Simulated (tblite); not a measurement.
## Geometry relaxation, with input and output: C3H8P2

- system: C3H8P2, SMILES CC(C)=PP
- method: GFN2-xTB geometry optimisation, gas phase (tblite 0.8.0)

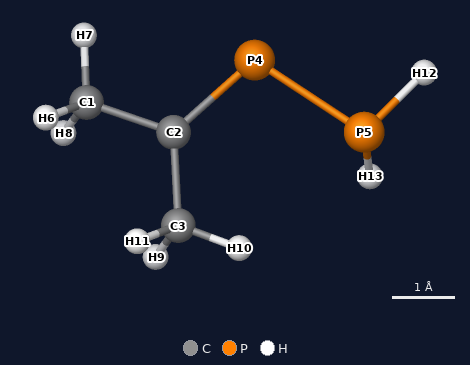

**Figure 1.** The input geometry (ball-and-stick view, seen at a tilt; atoms are numbered from 1 in the order of the input).

The input
```
{"job": {"xc": "GFN2-xTB", "basis": "xTB", "kind": "relax"}, "charge": 0, "multiplicity": 1}
C     -1.911000     0.507600     0.027500
C     -0.427400     0.194400     0.102000
C     -0.126100    -1.306000     0.009700
P      0.717400     1.517200     0.299900
P      2.669400     0.560800     0.375500
H     -2.445800    -0.001700     0.840400
H     -2.114000     1.586700     0.100100
H     -2.304200     0.151800    -0.922500
H     -0.512300    -1.671100    -0.950800
H      0.916200    -1.556700     0.077600
H     -0.667200    -1.822800     0.810400
H      3.465900     1.712200     0.179000
H      2.734900     0.128200    -0.966700
```

The first line tells a small driver script what to run in tblite; the rest is the geometry in Å.

Hardware: 1 CPU thread, shared host.

Run as:
```bash
OMP_NUM_THREADS=1 python <driver script> task.json out
```

Output
```
step      E/eV     max force
  0    -421.88818    2.103
  1    -421.98042    0.848
  2    -422.01508    0.627
  3    -422.03392    0.441
  4    -422.05478    0.354
  5    -422.06678    0.329
  6    -422.08134    0.331
  7    -422.08801    0.195
  8    -422.09167    0.172
  9    -422.09469    0.140
 10    -422.09835    0.180
 11    -422.10160    0.164
 12    -422.10359    0.098
 13    -422.10466    0.100
 14    -422.10555    0.090
 15    -422.10637    0.068
 16    -422.10709    0.070
 17    -422.10787    0.079
 18    -422.10894    0.120
 19    -422.11033    0.138
 20    -422.11157    0.107
 21    -422.11225    0.053
 22    -422.11256    0.040
 23    -422.11284    0.050
 24    -422.11320    0.064
 25    -422.11359    0.063
 26    -422.11396    0.045
 27    -422.11434    0.050
 28    -422.11480    0.060
 29    -422.11537    0.084
 30    -422.11604    0.086
 31    -422.11676    0.084
 32    -422.11746    0.087
 33    -422.11813    0.072
 34    -422.11873    0.086
 35    -422.11916    0.059
 36    -422.11942    0.040
 37    -422.11960    0.042
 38    -422.11978    0.054
 39    -422.12000    0.045
 40    -422.12021    0.040
 41    -422.12043    0.044
 42    -422.12068    0.060
 43    -422.12103    0.084
 44    -422.12136    0.076
 45    -422.12157    0.044
 46    -422.12169    0.034
 47    -422.12179    0.050
 48    -422.12195    0.058
 49    -422.12214    0.049
 50    -422.12232    0.029
 51    -422.12240    0.017
 52    -422.12242    0.019
 53    -422.12246    0.018
 54    -422.12250    0.018
 55    -422.12254    0.014
 56    -422.12256    0.012
 57    -422.12258    0.013
 58    -422.12261    0.016
 59    -422.12263    0.014
 60    -422.12266    0.012
 61    -422.12268    0.014
 62    -422.12271    0.020
 63    -422.12277    0.029
 64    -422.12286    0.034
 65    -422.12298    0.032
 66    -422.12309    0.021
 67    -422.12314    0.016
 68    -422.12318    0.013
 69    -422.12321    0.015
 70    -422.12324    0.017
 71    -422.12328    0.019
 72    -422.12333    0.019
 73    -422.12339    0.021
 74    -422.12347    0.019
 75    -422.12352    0.016
 76    -422.12354    0.010
 77    -422.12356    0.012
 78    -422.12357    0.013
 79    -422.12359    0.012
 80    -422.12361    0.014
 81    -422.12363    0.013
 82    -422.12366    0.014
 83    -422.12369    0.015
 84    -422.12374    0.018
 85    -422.12381    0.020
 86    -422.12387    0.022
 87    -422.12391    0.019
 88    -422.12393    0.013
 89    -422.12396    0.011
 90    -422.12398    0.012
 91    -422.12400    0.013
 92    -422.12401    0.009
 93    -422.12401    0.006
 94    -422.12402    0.005
 95    -422.12402    0.005
 96    -422.12402    0.005
 97    -422.12403    0.007
 98    -422.12404    0.007
 99    -422.12404    0.008
100    -422.12405    0.009
101    -422.12407    0.011
102    -422.12409    0.013
103    -422.12412    0.014
104    -422.12415    0.014
105    -422.12418    0.014
106    -422.12421    0.014
107    -422.12427    0.022
108    -422.12436    0.031
109    -422.12448    0.037
110    -422.12460    0.034
111    -422.12411    0.127
112    -422.12476    0.024
113    -422.12480    0.021
114    -422.12485    0.017
115    -422.12490    0.020
116    -422.12493    0.021
117    -422.12498    0.017
118    -422.12501    0.014
119    -422.12503    0.009
120    -422.12504    0.009
121    -422.12505    0.009
122    -422.12506    0.013
123    -422.12508    0.012
124    -422.12509    0.010
125    -422.12509    0.010
126    -422.12510    0.008
127    -422.12511    0.008
128    -422.12511    0.008
129    -422.12512    0.007
130    -422.12512    0.005
131    -422.12512    0.004
132    -422.12512    0.004
133    -422.12513    0.003
```

Trajectory as extended XYZ (Å, eV, eV/Å), 12 frames, from step=0 to step=133
```
13
Properties=species:S:1:pos:R:3:forces:R:3 step=0 energy=-421.88818
C    -1.9110    0.5076    0.0275    0.6140   0.2910   0.2250
C    -0.4274    0.1944    0.1020    1.0780   0.6070   0.3730
C    -0.1261   -1.3060    0.0097   -0.7640   1.0130  -0.1260
P     0.7174    1.5172    0.2999   -1.4160  -1.4920  -0.4380
P     2.6694    0.5608    0.3755    0.0630  -0.3920  -0.0330
H    -2.4458   -0.0017    0.8404    0.1490   0.0910  -0.2350
H    -2.1140    1.5867    0.1001    0.1990  -0.4030   0.0070
H    -2.3042    0.1518   -0.9225   -0.0690  -0.0610  -0.0030
H    -0.5123   -1.6711   -0.9508    0.0630   0.0090   0.2010
H     0.9162   -1.5567    0.0776    0.4570   0.1260   0.0800
H    -0.6672   -1.8228    0.8104    0.0790   0.0910  -0.1560
H     3.4659    1.7122    0.1790   -0.4750  -0.1970  -0.1290
H     2.7349    0.1282   -0.9667    0.0220   0.3160   0.2340
13
Properties=species:S:1:pos:R:3:forces:R:3 step=12 energy=-422.10359
C    -1.8680    0.5153    0.0322   -0.0280   0.0270  -0.0160
C    -0.4102    0.1932    0.1094   -0.0240  -0.0660   0.0690
C    -0.1206   -1.2670    0.0188    0.0570  -0.0780  -0.0180
P     0.6894    1.4644    0.2376    0.0170  -0.0450  -0.0260
P     2.6127    0.4601    0.3685   -0.0640   0.0220   0.0060
H    -2.4083    0.0094    0.8348    0.0060   0.0340  -0.0290
H    -2.0381    1.5850    0.1089   -0.0410   0.0340   0.0050
H    -2.2772    0.1591   -0.9146   -0.0400   0.0190   0.0140
H    -0.4822   -1.6519   -0.9367    0.0130  -0.0170  -0.0110
H     0.9425   -1.4876    0.0976    0.0620   0.0210   0.0380
H    -0.6485   -1.8104    0.8057    0.0090   0.0540  -0.0120
H     3.2783    1.6728    0.2071    0.0430  -0.0400   0.0260
H     2.7259    0.1581   -0.9870   -0.0090   0.0360  -0.0480
13
Properties=species:S:1:pos:R:3:forces:R:3 step=24 energy=-422.11320
C    -1.8802    0.5219    0.0305    0.0160   0.0040   0.0060
C    -0.4238    0.1837    0.1051    0.0230   0.0120  -0.0070
C    -0.1046   -1.2723    0.0271   -0.0090   0.0040   0.0060
P     0.6798    1.4560    0.2105   -0.0410   0.0160   0.0030
P     2.5851    0.4304    0.3391    0.0460  -0.0220  -0.0380
H    -2.4276    0.0299    0.8351    0.0080  -0.0190   0.0100
H    -2.0332    1.5951    0.1106   -0.0160   0.0090  -0.0080
H    -2.3068    0.1773   -0.9123    0.0070  -0.0140  -0.0080
H    -0.4280   -1.6781   -0.9325   -0.0230   0.0060  -0.0280
H     0.9629   -1.4608    0.1351    0.0330  -0.0030   0.0250
H    -0.6343   -1.8172    0.8082   -0.0510  -0.0080   0.0240
H     3.2935    1.6260    0.2584   -0.0030   0.0020   0.0230
H     2.7129    0.2086   -1.0325    0.0100   0.0130  -0.0090
13
Properties=species:S:1:pos:R:3:forces:R:3 step=36 energy=-422.11942
C    -1.8803    0.5164    0.0313    0.0070   0.0110   0.0080
C    -0.4212    0.1890    0.1053   -0.0080  -0.0280  -0.0260
C    -0.1180   -1.2713    0.0496    0.0010  -0.0310   0.0080
P     0.6957    1.4505    0.1890   -0.0190   0.0030  -0.0080
P     2.5921    0.3952    0.2660   -0.0030   0.0220   0.0010
H    -2.4160    0.0215    0.8430   -0.0070   0.0090  -0.0190
H    -2.0549    1.5871    0.0992    0.0260   0.0160   0.0020
H    -2.3023    0.1552   -0.9091    0.0160  -0.0040   0.0360
H    -0.3926   -1.6756   -0.9271    0.0050   0.0130   0.0070
H     0.9396   -1.4750    0.2206   -0.0110  -0.0070   0.0010
H    -0.7053   -1.8012    0.8006   -0.0120  -0.0160  -0.0070
H     3.3131    1.5840    0.3333   -0.0030   0.0070   0.0000
H     2.7457    0.3248   -1.1194    0.0080   0.0050  -0.0010
13
Properties=species:S:1:pos:R:3:forces:R:3 step=48 energy=-422.12195
C    -1.8753    0.5179    0.0384    0.0090   0.0120   0.0030
C    -0.4212    0.1724    0.1087    0.0190   0.0120  -0.0170
C    -0.1296   -1.2906    0.0633   -0.0130   0.0230  -0.0040
P     0.6927    1.4392    0.1563    0.0360  -0.0440   0.0130
P     2.5964    0.3959    0.2242   -0.0390  -0.0010  -0.0020
H    -2.4192    0.0428    0.8549   -0.0100  -0.0050   0.0120
H    -2.0275    1.5925    0.0927   -0.0090   0.0190   0.0000
H    -2.3015    0.1518   -0.8964   -0.0240  -0.0100  -0.0060
H    -0.3639   -1.6819   -0.9283    0.0110  -0.0140  -0.0160
H     0.9168   -1.5051    0.2783    0.0140  -0.0030   0.0060
H    -0.7579   -1.8196    0.7801   -0.0080  -0.0130   0.0120
H     3.3081    1.5823    0.3698    0.0030   0.0240  -0.0040
H     2.7777    0.4029   -1.1598    0.0100   0.0000   0.0030
13
Properties=species:S:1:pos:R:3:forces:R:3 step=60 energy=-422.12266
C    -1.8760    0.5205    0.0409    0.0050   0.0010   0.0020
C    -0.4228    0.1667    0.1014    0.0050   0.0050   0.0020
C    -0.1339   -1.2967    0.0630   -0.0020   0.0020  -0.0010
P     0.6956    1.4292    0.1503    0.0030   0.0050  -0.0100
P     2.6010    0.3943    0.2106   -0.0030  -0.0070   0.0030
H    -2.4154    0.0562    0.8675    0.0040   0.0010   0.0010
H    -2.0205    1.5971    0.0882   -0.0070  -0.0020  -0.0060
H    -2.3157    0.1483   -0.8860   -0.0050  -0.0010   0.0070
H    -0.3422   -1.6928   -0.9328   -0.0010   0.0050  -0.0090
H     0.9076   -1.5115    0.3026    0.0030   0.0000   0.0050
H    -0.7793   -1.8234    0.7667   -0.0010  -0.0110   0.0000
H     3.3006    1.5857    0.3812    0.0040   0.0020   0.0000
H     2.7967    0.4269   -1.1714   -0.0050   0.0000   0.0070
13
Properties=species:S:1:pos:R:3:forces:R:3 step=72 energy=-422.12333
C    -1.8788    0.5205    0.0484    0.0110  -0.0070   0.0000
C    -0.4241    0.1705    0.0921    0.0080  -0.0080   0.0110
C    -0.1325   -1.2928    0.0520   -0.0020  -0.0100  -0.0010
P     0.6941    1.4335    0.1303    0.0050   0.0050   0.0070
P     2.5963    0.3957    0.2222    0.0050   0.0090  -0.0010
H    -2.3952    0.0776    0.9015   -0.0100   0.0120  -0.0100
H    -2.0257    1.5979    0.0701   -0.0050  -0.0130  -0.0060
H    -2.3385    0.1200   -0.8566    0.0000   0.0030   0.0120
H    -0.3140   -1.6804   -0.9528    0.0070   0.0070  -0.0030
H     0.9033   -1.5096    0.3164   -0.0130   0.0120  -0.0020
H    -0.7953   -1.8279    0.7329    0.0020   0.0020   0.0010
H     3.2992    1.5875    0.3831   -0.0080  -0.0100  -0.0010
H     2.8068    0.4080   -1.1573    0.0000  -0.0030  -0.0070
13
Properties=species:S:1:pos:R:3:forces:R:3 step=84 energy=-422.12374
C    -1.8799    0.5200    0.0539   -0.0040  -0.0020  -0.0030
C    -0.4249    0.1728    0.0968   -0.0010  -0.0070  -0.0010
C    -0.1303   -1.2894    0.0474   -0.0020  -0.0100  -0.0010
P     0.6945    1.4351    0.1355   -0.0010  -0.0050   0.0040
P     2.5937    0.3910    0.2211   -0.0010   0.0060   0.0050
H    -2.3925    0.1002    0.9209    0.0040   0.0070   0.0020
H    -2.0293    1.5968    0.0467   -0.0010   0.0010   0.0050
H    -2.3456    0.0940   -0.8358    0.0010  -0.0010  -0.0060
H    -0.2862   -1.6646   -0.9668    0.0150   0.0060   0.0090
H     0.9002   -1.5035    0.3339   -0.0140  -0.0080  -0.0080
H    -0.8070   -1.8355    0.7057    0.0030   0.0100  -0.0010
H     3.2981    1.5806    0.3810    0.0100   0.0080   0.0040
H     2.8048    0.4028   -1.1581   -0.0090  -0.0040  -0.0100
13
Properties=species:S:1:pos:R:3:forces:R:3 step=96 energy=-422.12402
C    -1.8789    0.5199    0.0554    0.0010   0.0000   0.0000
C    -0.4238    0.1723    0.1000   -0.0010   0.0030   0.0000
C    -0.1282   -1.2896    0.0432   -0.0020   0.0050   0.0000
P     0.6938    1.4357    0.1517   -0.0010  -0.0010   0.0000
P     2.5941    0.3932    0.2260   -0.0030  -0.0010  -0.0040
H    -2.3881    0.1192    0.9334    0.0020  -0.0020  -0.0030
H    -2.0270    1.5968    0.0292   -0.0010  -0.0040   0.0020
H    -2.3485    0.0769   -0.8241    0.0020   0.0040   0.0010
H    -0.2628   -1.6553   -0.9770    0.0020   0.0000  -0.0010
H     0.8962   -1.5078    0.3467   -0.0010   0.0000   0.0040
H    -0.8181   -1.8394    0.6838   -0.0010  -0.0030   0.0000
H     3.3019    1.5832    0.3708    0.0020   0.0020  -0.0020
H     2.7852    0.3954   -1.1568    0.0010  -0.0020   0.0040
13
Properties=species:S:1:pos:R:3:forces:R:3 step=108 energy=-422.12436
C    -1.8802    0.5200    0.0608    0.0010  -0.0080   0.0010
C    -0.4238    0.1765    0.1086   -0.0130   0.0120  -0.0160
C    -0.1241   -1.2849    0.0458   -0.0060   0.0200   0.0060
P     0.6930    1.4409    0.1624   -0.0020  -0.0020  -0.0050
P     2.5914    0.3942    0.2222    0.0070  -0.0030   0.0090
H    -2.3895    0.1098    0.9347   -0.0010   0.0110  -0.0110
H    -2.0359    1.5965    0.0393    0.0170  -0.0250   0.0080
H    -2.3442    0.0790   -0.8233    0.0080   0.0090   0.0130
H    -0.1952   -1.6345   -0.9866    0.0060   0.0020   0.0020
H     0.8804   -1.5070    0.4073    0.0100   0.0010  -0.0040
H    -0.8501   -1.8447    0.6350   -0.0060  -0.0100   0.0020
H     3.3108    1.5813    0.3386   -0.0170  -0.0050  -0.0020
H     2.7631    0.3734   -1.1626   -0.0040  -0.0010  -0.0020
13
Properties=species:S:1:pos:R:3:forces:R:3 step=120 energy=-422.12504
C    -1.8824    0.5196    0.0699   -0.0030   0.0030  -0.0010
C    -0.4253    0.1860    0.1201   -0.0010  -0.0010  -0.0040
C    -0.1092   -1.2709    0.0448    0.0020  -0.0040   0.0010
P     0.6875    1.4534    0.1796   -0.0030   0.0070   0.0020
P     2.5809    0.3998    0.2418    0.0040  -0.0010   0.0030
H    -2.3972    0.0857    0.9286    0.0000   0.0040  -0.0030
H    -2.0410    1.5952    0.0740   -0.0070   0.0020   0.0010
H    -2.3356    0.0988   -0.8291   -0.0010   0.0040   0.0040
H    -0.0848   -1.5916   -0.9994    0.0050  -0.0050   0.0050
H     0.8653   -1.4928    0.4830    0.0010  -0.0030  -0.0030
H    -0.8753   -1.8545    0.5546    0.0030  -0.0030  -0.0020
H     3.3060    1.5882    0.2575   -0.0020  -0.0050  -0.0010
H     2.7067    0.2835   -1.1431    0.0020   0.0010  -0.0030
13
Properties=species:S:1:pos:R:3:forces:R:3 step=133 energy=-422.12513
C    -1.8844    0.5208    0.0741    0.0010  -0.0010   0.0000
C    -0.4270    0.1881    0.1214    0.0020   0.0000  -0.0020
C    -0.1044   -1.2679    0.0449    0.0000   0.0000   0.0000
P     0.6855    1.4562    0.1811    0.0010   0.0000   0.0010
P     2.5767    0.3980    0.2397   -0.0020  -0.0010   0.0000
H    -2.3971    0.0854    0.9332   -0.0020  -0.0010   0.0020
H    -2.0447    1.5962    0.0805    0.0010   0.0010   0.0010
H    -2.3394    0.1016   -0.8244   -0.0010  -0.0020  -0.0020
H    -0.0322   -1.5796   -0.9998    0.0000   0.0010   0.0020
H     0.8522   -1.4905    0.5212   -0.0010   0.0000  -0.0010
H    -0.8882   -1.8598    0.5163    0.0000   0.0010   0.0000
H     3.3058    1.5837    0.2391    0.0010   0.0010   0.0000
H     2.6928    0.2683   -1.1450    0.0000   0.0000   0.0000
```

Results in brief

```tsv
quantity	value
outcome	converged
total energy	−422.1251 eV
peak memory	0.18 GiB
```

The GFN2-xTB geometry optimisation behind this (13 atoms in its input) needed 0.5 s of wall time on one thread of Intel Xeon 6975P-C. The machine was shared with other jobs.
